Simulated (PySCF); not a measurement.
**CH₈F₂OSi₃ (charge −1): EPR calculation**

The run: EPR calculation of CH₈F₂OSi₃, charge −1, multiplicity 2. Method and program: UKS BHandHLYP, IGLO-III on C F O Si, pcH-1 on H, non-relativistic, mean-field spin-orbit, GIAO (PySCF 2.14.0).

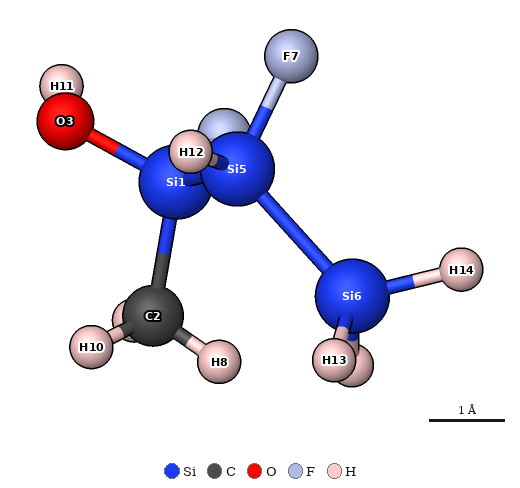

Figure 1. The structure as given in the input (ball-and-stick view, seen at a tilt; atoms are numbered from 1 in the order of the input).

### Input file
```
{"job": {"kind": "epr", "xc": "BHandHLYP"}, "charge": -1, "multiplicity": 2}
Si    -1.106150    -0.046973    -0.665345
C     -0.497882    -1.830101    -0.506917
O     -2.765165    -0.026129    -0.284159
F     -1.258821     0.124429    -2.333079
Si    -0.023945     1.356194     0.824486
Si     2.208066     0.715609     0.796086
F     -0.272530     2.852640     0.089655
H      0.599805    -1.885855    -0.573301
H     -0.924367    -2.444172    -1.318114
H     -0.802100    -2.262022     0.458311
H     -3.261931    -0.023352    -1.108494
H     -0.332454     1.870473     2.234445
H      2.764241     0.440542     2.178759
H      3.236965     1.676612     0.227249
H      2.424881    -0.544045    -0.003760
```

The first line tells a small driver script what to run in PySCF; the rest is the geometry in Å.

Hardware: 1 CPU thread, shared host.

Command:
```bash
OMP_NUM_THREADS=1 python <driver script> task.json out
```

### The program's output
```
UKS, coarse grid
  cycle   1  E = -1186.32070300  |g| = 7.39e-01
  cycle   2  E = -1186.25091205  |g| = 9.30e-01
  cycle   3  E = -1186.51472357  |g| = 4.92e-02
  cycle   4  E = -1186.51569468  |g| = 2.90e-02
  cycle   5  E = -1186.51607583  |g| = 6.58e-03
  cycle   6  E = -1186.51610329  |g| = 2.70e-03
  cycle   7  E = -1186.51611188  |g| = 1.09e-03
  cycle   8  E = -1186.51611453  |g| = 4.68e-04
UKS, final grid
  cycle   1  E = -1186.51605586  |g| = 3.56e-04
  cycle   2  E = -1186.51605620  |g| = 3.01e-04
  cycle   3  E = -1186.51605632  |g| = 1.46e-04
  cycle   4  E = -1186.51605647  |g| = 8.05e-05
  cycle   5  E = -1186.51605649  |g| = 1.47e-05
  cycle   6  E = -1186.51605649  |g| = 8.01e-06
E = -1186.51605649 Eh   <S^2> = 0.7547 (exact 0.7500)
g shifts (ppm)      1          2          3
  rmc          -114       -114       -114
  gc             39         28          6
  oz_so       -1036         33       1840
  total       -1111        -53       1732
hyperfine (MHz)  atom isotope    a_iso     a_fc   dipolar eigenvalues
    0  29Si    -196.97    -197.32    -35.80     13.77     22.03
    1   13C      -3.64      -3.64     -1.07      0.29      0.78
    2   17O       0.62       0.63     -2.20      0.97      1.24
    3   19F     391.19     390.96    -66.56    -63.09    129.66
    4  29Si     -59.28     -59.92    -64.59     28.65     35.94
    5  29Si      28.57      28.54     -4.15      0.61      3.54
    6   19F     419.65     419.39    -36.36    -27.77     64.13
    7    1H       1.18       1.18     -2.21     -1.22      3.43
    8    1H       7.31       7.31     -1.41     -0.96      2.37
    9    1H      18.50      18.50     -2.65     -0.85      3.50
   10    1H       3.55       3.55     -1.83     -1.15      2.99
   11    1H     103.90     103.90     -5.32     -0.67      5.99
   12    1H      21.04      21.05     -1.94     -1.16      3.10
   13    1H      48.61      48.61     -1.39     -0.87      2.26
   14    1H      -0.81      -0.81     -2.50     -0.96      3.46
```

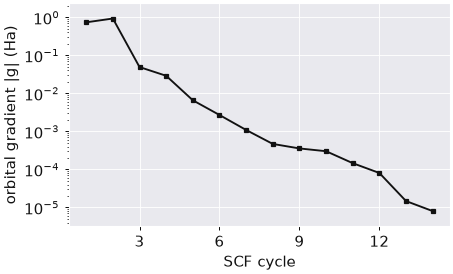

Figure 2. Convergence of the self-consistent field: orbital gradient |g| against the SCF cycle. All cycles printed in the log are drawn one after another.

### Key numbers

```tsv
quantity	value
outcome	converged
total energy	−1186.516056 hartree
⟨S²⟩	0.755
isotropic g	2.0025
wall time	3 min
peak memory	1.4 GiB
```

Hardware: one thread of Arm Neoverse V1. The machine was shared with other jobs.
